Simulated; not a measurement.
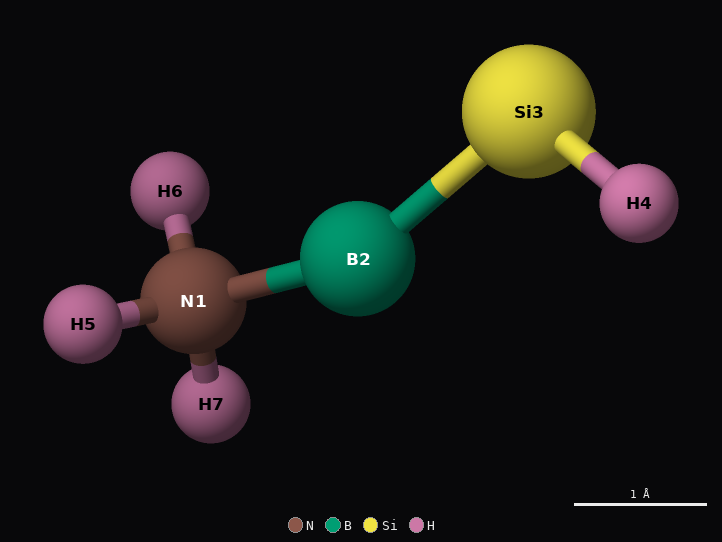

The atoms are numbered. Computed geometry: PBE0-D4/def2-TZVP optimisation. No frequency run is at hand to confirm it as a minimum.

List the bonds and their lengths.

```
  bond  length (Å)
 N1–B2       1.543
 N1–H5       1.021
 N1–H6       1.022
 N1–H7       1.021
B2–Si3       1.783
Si3–H4       1.501
```

The PBE0-D4/def2-TZVP run behind this (7 atoms in its input) took 9.5 s on 2 threads of Intel Xeon 6975P-C. The host was shared, and the program was a development build.
